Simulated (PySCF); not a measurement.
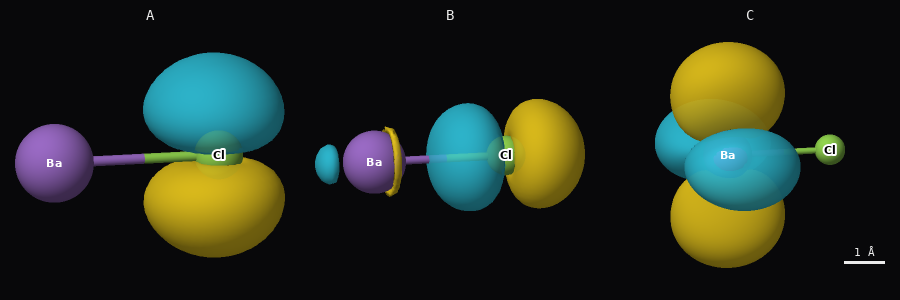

Figure. BaCl (doublet). Three frontier β-spin orbitals, each drawn at the value that holds 80 % of its norm (yellow and cyan are the two phases), in no order; of a degenerate pair one member is drawn.

Theory: PySCF 2.14.0, PBE0/x2c-TZVPall, spin-free X2C-1e, Gaussian nucleus, at a bond length of 2.677 Å.

Q: Label each orbital by symmetry, say whether it is occupied, and order them by energy.

A: Orbital B: σ, occupied in this spin, −8.09 eV; mainly on Cl (90 %).
Orbital A: π, occupied in this spin, −7.85 eV; mainly on Cl (95 %).
Orbital C: δ, empty in this spin, −0.72 eV; almost wholly on Ba.
